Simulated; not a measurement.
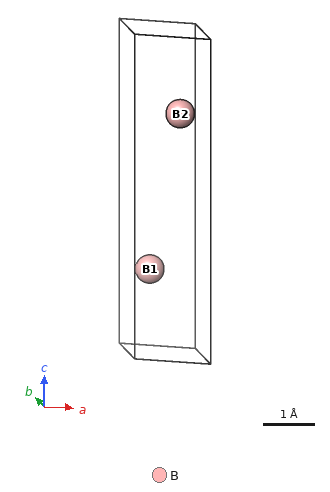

The structure as given in the input (ball-and-stick view of the cell of the calculation, seen slightly off an axis; atoms are numbered from 1 in the order of the input). An atom can appear more than once, as a periodic image.

**Geometry relaxation, with input and output: B (part 1 of 2)**

- system: B (P6₃/mmc, 2 atoms in the cell)
- method: DFT, PBEsol, PAW with the program's default frozen-core files, scalar-relativistic, no spin polarisation

Its volume is 0.80 times that of the source entry. It belongs to a series of runs on one base structure; here: shape and atoms relaxed at 0.8 of the volume. Figures and captions count atoms from 1; the log counts them from 0 in places.

**What the program printed**
```
Engine: dft, aarch64-unknown-linux-gnu
Pseudopotentials: kind: paw
Pseudopotential: B, paw, valence charge 3, recommended cutoff 420 eV (normal), B.paw
Functional definition: PBEsol
  exchange = pbesol_x
  correlation = pbesol_c
Crystal: 2 atoms, lattice volume = 14.218 Å³
Basis set: ecut = 420 eV, 291 PW (Γ), exchange–correlation on 24×24×90 points (8 copies of the dense FFT grid, shifted against one another)
Bands: 7, of which v1, the nominal top of the filled ones, is band 3 counted from 1 (2 counted from 0)
Symmetry: 24 space group operations
Space group: P63/mmc (ITA 194), of the structure as read, at distance tolerance 2.4e-5 Å
k-points: 288 of 4851
Non-local potential: B, projectors of the file, l = 0: 2, l = 1: 2, l = 2: 1
PAW form: soft (Blöchl's): semilocal exchange-correlation on the pseudo side does not see the compensation charge
PAW frozen core: B, regenerated for the run's functional, and the local potential with it (the file was generated under x = pbe(κ = 0.804, μ = 0.2195149727645171), c = pbe(β = 0.06672455060314922))
PAW one-centre angular grid: B, 110 points (default); XC on 64 Gauss nodes
Initial density: superposition of atomic densities (neutral atoms: chi_scale 0, normalization atom), corrected by the library's trained network
Initial wavefunctions: pseudopotential atomic-orbital guess
Functional: x = pbesol(κ = 0.804, μ = 0.12345679012345678), c = pbesol(β = 0.046)
SCF iter   1: F=—  HF=-303.324773 eV  |F-HF|=—  |Δ(HF+E_count)|=         —  Δρ=2.24e-2  dr2=1.23e-1  ethr=1.77e-3  ⟨swp⟩=4.8  Hψ=14869  notcnv=0
preconditioner: auto → none  [metal: Δε(μ)=0.085 eV  Ē_g=17.769 eV  σ=0.080 eV  W_gap=0.26  n_scr=4 (ndim 8)  ℏωp=24.1 eV  f_vac=0.000  D(μ)=0.32/eV (n_scr^D=4)  sad-step TF]
SCF iter   2: F=—  HF=-303.297404 eV  |F-HF|=—  |Δ(HF+E_count)|=   2.74e-2  Δρ=1.51e-2  dr2=6.37e-2  ethr=1.77e-3  ⟨swp⟩=1.0  Hψ=4320  notcnv=0
SCF iter   3: F=—  HF=-303.269772 eV  |F-HF|=—  |Δ(HF+E_count)|=   2.76e-2  Δρ=2.57e-3  dr2=2.22e-3  ethr=1.06e-3  ⟨swp⟩=2.8  Hψ=3517  notcnv=0
SCF iter   4: F=—  HF=-303.269149 eV  |F-HF|=—  |Δ(HF+E_count)|=   6.23e-4  Δρ=3.75e-4  dr2=2.29e-5  ethr=3.69e-5  ⟨swp⟩=2.3  Hψ=2619  notcnv=0  defer=12
SCF iter   5: F=—  HF=-303.269140 eV  |F-HF|=—  |Δ(HF+E_count)|=   8.66e-6  Δρ=1.62e-5  dr2=1.52e-8  ethr=3.82e-7  ⟨swp⟩=2.3  Hψ=2762  notcnv=0  defer=12
SCF iter   6: F=-303.269140 eV  HF=-303.269140 eV  |F-HF|=3.21e-10  |Δ(HF+E_count)|=   1.57e-9  Δρ=1.40e-6  dr2=4.47e-10  ethr=2.53e-10  ⟨swp⟩=2.1  Hψ=6081  notcnv=0
SCF 1 converged in 6 iterations: F = -303.269140 eV  dr2 = 4.47e-10
  greatest PAW one-centre occupation: 0.579 electrons in one spin orbital (limit 2), on the B atom at site 1 (counted from 0), in its partial waves of l = 0
relax step   1: F+E_penalty+E_count = -303.26914046 eV  Δ(F+E_penalty+E_count) = +0.000e0 eV  max|allowed force component| = 1.446e-19 eV/Å  Δτ_max = 0.0000 Å  P = +63.231 GPa  Ω = 14.218 Å³  fix = [volume]  reactions: volume +63.231 GPa  (6 SCF iters, dr2 threshold 1.00e-7 eV, accepted)
Initial density: handed on by an earlier stage of this run
Initial wavefunctions: those handed on with the density
iter 1 solved again at ethr=3.03e-4 eV; its pass at ethr=3.10e-3 eV (dr2=1.82e-2 eV) is discarded
SCF iter   1: F=—  HF=-303.585079 eV  |F-HF|=—  |Δ(HF+E_count)|=         —  Δρ=1.07e-2  dr2=1.73e-2  ethr=3.03e-4  ⟨swp⟩=1.0  Hψ=20616  notcnv=0
preconditioner: auto → none  [metal: Δε(μ)=0.071 eV  Ē_g=17.429 eV  σ=0.080 eV  W_gap=0.21  n_scr=4 (ndim 8)  ℏωp=24.1 eV  f_vac=0.000  D(μ)=0.26/eV (n_scr^D=2)]
SCF iter   2: F=—  HF=-303.578202 eV  |F-HF|=—  |Δ(HF+E_count)|=   6.88e-3  Δρ=4.24e-3  dr2=2.23e-3  ethr=2.88e-4  ⟨swp⟩=2.2  Hψ=2878  notcnv=0
SCF iter   3: F=—  HF=-303.577274 eV  |F-HF|=—  |Δ(HF+E_count)|=   9.27e-4  Δρ=2.85e-4  dr2=7.96e-6  ethr=3.71e-5  ⟨swp⟩=2.1  Hψ=2631  notcnv=0
SCF iter   4: F=—  HF=-303.577275 eV  |F-HF|=—  |Δ(HF+E_count)|=   4.93e-7  Δρ=6.57e-5  dr2=5.70e-7  ethr=1.33e-7  ⟨swp⟩=2.4  Hψ=2890  notcnv=0
iter 5 did not close the SCF: its close was put off for the readings that it lacked (scf_convergence_deferred on its scf_iter line)
SCF iter   5: F=-303.577275 eV  HF=-303.577275 eV  |F-HF|=9.02e-10  |Δ(HF+E_count)|=   2.29e-7  Δρ=6.32e-6  dr2=2.87e-9  ethr=9.50e-9  ⟨swp⟩=2.0  Hψ=2609  notcnv=0
SCF iter   6: F=-303.577275 eV  HF=-303.577275 eV  |F-HF|=7.16e-12  |Δ(HF+E_count)|=  5.68e-12  Δρ=2.65e-7  dr2=1.14e-11  ethr=4.78e-11  ⟨swp⟩=1.6  Hψ=5839  notcnv=0
SCF 2 converged in 6 iterations: F = -303.577275 eV  dr2 = 1.14e-11
  greatest PAW one-centre occupation: 0.554 electrons in one spin orbital (limit 2), on the B atom at site 1 (counted from 0), in its partial waves of l = 0
relax step   2: F+E_penalty+E_count = -303.57727461 eV  Δ(F+E_penalty+E_count) = -3.081e-1 eV  max|allowed force component| = 4.156e-19 eV/Å  Δτ_max = 0.0000 Å  P = +41.367 GPa  Ω = 14.218 Å³  energy of the carried Pulay correction = -1.178e-4 eV  fix = [volume]  reactions: volume +41.367 GPa  (6 SCF iters, dr2 threshold 2.00e-7 eV, accepted)
Basis set: ecut = 420 eV, 265 PW (Γ), exchange–correlation on 24×24×90 points (8 copies of the dense FFT grid, shifted against one another)
iter 1 solved again at ethr=2.70e-4 eV; its pass at ethr=3.10e-3 eV (dr2=1.62e-2 eV) is discarded
SCF iter   1: F=—  HF=-303.718114 eV  |F-HF|=—  |Δ(HF+E_count)|=         —  Δρ=1.00e-2  dr2=1.54e-2  ethr=2.70e-4  ⟨swp⟩=1.0  Hψ=20055  notcnv=0
preconditioner: auto → none  [metal: Δε(μ)=0.115 eV  Ē_g=16.962 eV  σ=0.080 eV  W_gap=0.34  n_scr=4 (ndim 8)  ℏωp=24.1 eV  f_vac=0.000  D(μ)=0.36/eV (n_scr^D=4)]
SCF iter   2: F=—  HF=-303.712176 eV  |F-HF|=—  |Δ(HF+E_count)|=   5.94e-3  Δρ=3.58e-3  dr2=1.57e-3  ethr=2.56e-4  ⟨swp⟩=2.2  Hψ=2679  notcnv=0
SCF iter   3: F=—  HF=-303.711573 eV  |F-HF|=—  |Δ(HF+E_count)|=   6.03e-4  Δρ=3.49e-4  dr2=7.25e-6  ethr=2.62e-5  ⟨swp⟩=2.0  Hψ=2623  notcnv=0
SCF iter   4: F=—  HF=-303.711577 eV  |F-HF|=—  |Δ(HF+E_count)|=   3.07e-6  Δρ=4.07e-5  dr2=2.27e-7  ethr=1.21e-7  ⟨swp⟩=2.2  Hψ=2832  notcnv=0
iter 5 did not close the SCF: its close was put off for the readings that it lacked (scf_convergence_deferred on its scf_iter line)
SCF iter   5: F=-303.711576 eV  HF=-303.711576 eV  |F-HF|=5.32e-11  |Δ(HF+E_count)|=   8.69e-8  Δρ=3.29e-6  dr2=5.83e-10  ethr=3.79e-9  ⟨swp⟩=2.1  Hψ=2625  notcnv=0
SCF iter   6: F=-303.711576 eV  HF=-303.711576 eV  |F-HF|=8.53e-13  |Δ(HF+E_count)|=  1.91e-10  Δρ=1.12e-7  dr2=1.58e-12  ethr=9.71e-12  ⟨swp⟩=1.2  Hψ=5419  notcnv=0
SCF 3 converged in 6 iterations: F = -303.711576 eV  dr2 = 1.58e-12
  greatest PAW one-centre occupation: 0.531 electrons in one spin orbital (limit 2), on the B atom at site 1 (counted from 0), in its partial waves of l = 0
relax step   3: F+E_penalty+E_count = -303.71157645 eV  Δ(F+E_penalty+E_count) = -1.343e-1 eV  max|allowed force component| = 5.782e-19 eV/Å  Δτ_max = 0.0000 Å  P = +22.108 GPa  Ω = 14.218 Å³  energy of the carried Pulay correction = -2.332e-4 eV  fix = [volume]  reactions: volume +22.108 GPa  (6 SCF iters, dr2 threshold 2.00e-7 eV, accepted)
iter 1 solved again at ethr=1.45e-5 eV; its pass at ethr=3.10e-3 eV (dr2=8.69e-4 eV) is discarded
SCF iter   1: F=—  HF=-303.718784 eV  |F-HF|=—  |Δ(HF+E_count)|=         —  Δρ=2.29e-3  dr2=8.61e-4  ethr=1.45e-5  ⟨swp⟩=1.4  Hψ=18703  notcnv=0
preconditioner: auto → none  [metal: Δε(μ)=0.018 eV  Ē_g=16.857 eV  σ=0.080 eV  W_gap=0.06  n_scr=4 (ndim 8)  ℏωp=24.1 eV  f_vac=0.000  D(μ)=0.54/eV (n_scr^D=4)]
SCF iter   2: F=—  HF=-303.718453 eV  |F-HF|=—  |Δ(HF+E_count)|=   3.30e-4  Δρ=7.74e-4  dr2=7.90e-5  ethr=1.44e-5  ⟨swp⟩=1.7  Hψ=2428  notcnv=0
SCF iter   3: F=—  HF=-303.718424 eV  |F-HF|=—  |Δ(HF+E_count)|=   2.95e-5  Δρ=9.80e-5  dr2=4.09e-7  ethr=1.32e-6  ⟨swp⟩=2.1  Hψ=2688  notcnv=0
iter 4 did not close the SCF: its close was put off for the readings that it lacked (scf_convergence_deferred on its scf_iter line)
SCF iter   4: F=-303.718424 eV  HF=-303.718424 eV  |F-HF|=6.62e-11  |Δ(HF+E_count)|=   2.22e-7  Δρ=1.40e-6  dr2=8.78e-11  ethr=6.82e-9  ⟨swp⟩=1.7  Hψ=2536  notcnv=0
iter 5 did not close the SCF: its close was put off for the readings that it lacked (scf_convergence_deferred on its scf_iter line)
SCF iter   5: F=-303.718424 eV  HF=-303.718424 eV  |F-HF|=5.12e-12  |Δ(HF+E_count)|=  1.13e-10  Δρ=3.49e-7  dr2=5.35e-12  ethr=1.46e-12  ⟨swp⟩=2.3  Hψ=2946  notcnv=0
SCF iter   6: F=-303.718424 eV  HF=-303.718424 eV  |F-HF|=1.14e-13  |Δ(HF+E_count)|=  5.34e-12  Δρ=1.57e-8  dr2=1.31e-14  ethr=1.00e-12  ⟨swp⟩=1.0  Hψ=4896  notcnv=0
SCF 4 converged in 6 iterations: F = -303.718424 eV  dr2 = 1.31e-14
  greatest PAW one-centre occupation: 0.526 electrons in one spin orbital (limit 2), on the B atom at site 1 (counted from 0), in its partial waves of l = 0
relax step   4: F+E_penalty+E_count = -303.71842406 eV  Δ(F+E_penalty+E_count) = -6.848e-3 eV  max|allowed force component| = 1.156e-18 eV/Å  Δτ_max = 0.0000 Å  P = +17.461 GPa  Ω = 14.218 Å³  energy of the carried Pulay correction = -2.638e-4 eV  fix = [volume]  reactions: volume +17.461 GPa  (6 SCF iters, dr2 threshold 2.00e-7 eV, accepted)
iter 1 solved again at ethr=1.03e-7 eV; its pass at ethr=3.10e-3 eV (dr2=6.19e-6 eV) is discarded
SCF iter   1: F=—  HF=-303.718486 eV  |F-HF|=—  |Δ(HF+E_count)|=         —  Δρ=2.26e-4  dr2=8.19e-6  ethr=1.03e-7  ⟨swp⟩=2.2  Hψ=17916  notcnv=0
preconditioner: auto → none  [metal: Δε(μ)=0.012 eV  Ē_g=16.847 eV  σ=0.080 eV  W_gap=0.04  n_scr=4 (ndim 8)  ℏωp=24.1 eV  f_vac=0.000  D(μ)=0.57/eV (n_scr^D=4)]
SCF iter   2: F=—  HF=-303.718483 eV  |F-HF|=—  |Δ(HF+E_count)|=   2.75e-6  Δρ=7.68e-5  dr2=7.32e-7  ethr=1.03e-7  ⟨swp⟩=1.9  Hψ=2497  notcnv=0
iter 3 did not close the SCF: its close was put off for the readings that it lacked (scf_convergence_deferred on its scf_iter line)
SCF iter   3: F=-303.718483 eV  HF=-303.718482 eV  |F-HF|=2.34e-9  |Δ(HF+E_count)|=   2.73e-7  Δρ=1.09e-5  dr2=4.90e-9  ethr=1.22e-8  ⟨swp⟩=1.9  Hψ=2522  notcnv=0
iter 4 did not close the SCF: its close was put off for the readings that it lacked (scf_convergence_deferred on its scf_iter line)
SCF iter   4: F=-303.718482 eV  HF=-303.718482 eV  |F-HF|=1.60e-11  |Δ(HF+E_count)|=   2.02e-9  Δρ=3.77e-7  dr2=2.44e-11  ethr=8.16e-11  ⟨swp⟩=1.6  Hψ=2458  notcnv=0
iter 5 did not close the SCF: its close was put off for the readings that it lacked (scf_convergence_deferred on its scf_iter line)
SCF iter   5: F=-303.718482 eV  HF=-303.718482 eV  |F-HF|=0.00e0  |Δ(HF+E_count)|=  6.76e-12  Δρ=3.21e-8  dr2=4.53e-14  ethr=1.00e-12  ⟨swp⟩=1.6  Hψ=2359  notcnv=0
SCF iter   6: F=-303.718482 eV  HF=-303.718482 eV  |F-HF|=1.14e-13  |Δ(HF+E_count)|=  1.14e-13  Δρ=2.98e-9  dr2=5.56e-16  ethr=1.00e-12  ⟨swp⟩=1.0  Hψ=4896  notcnv=0
SCF 5 converged in 6 iterations: F = -303.718482 eV  dr2 = 5.56e-16
  greatest PAW one-centre occupation: 0.525 electrons in one spin orbital (limit 2), on the B atom at site 1 (counted from 0), in its partial waves of l = 0
relax step   5: F+E_penalty+E_count = -303.71848250 eV  Δ(F+E_penalty+E_count) = -5.844e-5 eV  max|allowed force component| = 8.674e-19 eV/Å  Δτ_max = 0.0000 Å  P = +16.976 GPa  Ω = 14.218 Å³  energy of the carried Pulay correction = -2.671e-4 eV  fix = [volume]  reactions: volume +16.976 GPa  (6 SCF iters, dr2 threshold 2.00e-7 eV, accepted)
Basis set: ecut = 420 eV, 265 PW (Γ), exchange–correlation on 24×24×80 points (8 copies of the dense FFT grid, shifted against one another)
Initial wavefunctions: pseudopotential atomic-orbital guess (no wavefunctions were taken with the density)
iter 1 solved again at ethr=2.76e-7 eV; its pass at ethr=3.10e-3 eV (dr2=1.66e-5 eV) is discarded
SCF iter   1: F=—  HF=-303.723392 eV  |F-HF|=—  |Δ(HF+E_count)|=         —  Δρ=6.62e-4  dr2=6.29e-6  ethr=2.76e-7  ⟨swp⟩=2.3  Hψ=20145  notcnv=0
preconditioner: auto → none  [metal: Δε(μ)=0.017 eV  Ē_g=16.848 eV  σ=0.080 eV  W_gap=0.05  n_scr=4 (ndim 8)  ℏωp=24.1 eV  f_vac=0.000  D(μ)=0.58/eV (n_scr^D=4)]
SCF iter   2: F=—  HF=-303.723403 eV  |F-HF|=—  |Δ(HF+E_count)|=   1.14e-5  Δρ=3.34e-4  dr2=1.59e-6  ethr=1.05e-7  ⟨swp⟩=1.0  Hψ=2016  notcnv=0
SCF iter   3: F=—  HF=-303.723406 eV  |F-HF|=—  |Δ(HF+E_count)|=   2.95e-6  Δρ=2.70e-6  dr2=9.94e-10  ethr=2.65e-8  ⟨swp⟩=1.0  Hψ=2016  notcnv=0
SCF iter   4: F=—  HF=-303.723406 eV  |F-HF|=—  |Δ(HF+E_count)|=   3.15e-7  Δρ=5.71e-7  dr2=2.12e-11  ethr=1.66e-11  ⟨swp⟩=2.3  Hψ=2944  notcnv=0
iter 5 did not close the SCF: its close was put off for the readings that it lacked (scf_convergence_deferred on its scf_iter line)
SCF iter   5: F=-303.723406 eV  HF=-303.723406 eV  |F-HF|=0.00e0  |Δ(HF+E_count)|=  7.96e-13  Δρ=7.40e-8  dr2=2.48e-13  ethr=1.00e-12  ⟨swp⟩=1.0  Hψ=2025  notcnv=0
SCF iter   6: F=-303.723406 eV  HF=-303.723406 eV  |F-HF|=0.00e0  |Δ(HF+E_count)|=  5.68e-14  Δρ=4.64e-9  dr2=1.23e-15  ethr=1.00e-12  ⟨swp⟩=2.0  Hψ=5448  notcnv=0
SCF 6 converged in 6 iterations: F = -303.723406 eV  dr2 = 1.23e-15
relax step   6: F+E_penalty+E_count = -303.72340557 eV  Δ(F+E_penalty+E_count) = -4.923e-3 eV  max|allowed force component| = 1.012e-18 eV/Å  Δτ_max = 0.0000 Å  P = +17.397 GPa  Ω = 14.218 Å³  fix = [volume]  reactions: volume +17.397 GPa  stress off target by 5.82e-1 GPa on what of the cell is left free  SCF on the basis re-selected at this cell (its energy is not comparable with the rows above)  (6 SCF iters)
basis re-selected at this cell: Δ(F+E_penalty+E_count) = -4.923e-3 eV, ΔP = +0.420 GPa vs the last step (what re-selecting the basis moved, of the pressure what is left beyond the Pulay correction that the steps carried, after the strain that the cell walked since its last selection, with what the two solves' SCF thresholds leave and, on support functions, any second-order correction that the steps lacked; it is no measure of the basis error at this ecutwfc). The dense FFT grid was sized anew with the basis: this SCF ran on 12×12×40 points, the steps before it on 12×12×45, so part of this shift can come from that change (see relax.cell in the input reference). This SCF's stress stands 5.82e-1 GPa from its target on what of the cell is left free (relax.cell.stress_tol is 1.10e-1 GPa) and its largest allowed force component is 1.01e-18 eV/Å (relax.f_tol is 5.00e-3 eV/Å): not within both, so this SCF does not close the relaxation
iter 1 solved again at ethr=7.30e-8 eV; its pass at ethr=3.10e-3 eV (dr2=4.38e-6 eV) is discarded
```

Time and hardware: the run behind this (2 atoms in its input) took 16 s on one thread of Arm Neoverse V1, with a peak memory of 0.31 GiB. Command: `dft run input.yaml --threads 1 --pin off --max-ram 2048MiB --backend cpu --events-out ev --progress --plain --runs-dir out`. The host was shared, and the program was a development build.
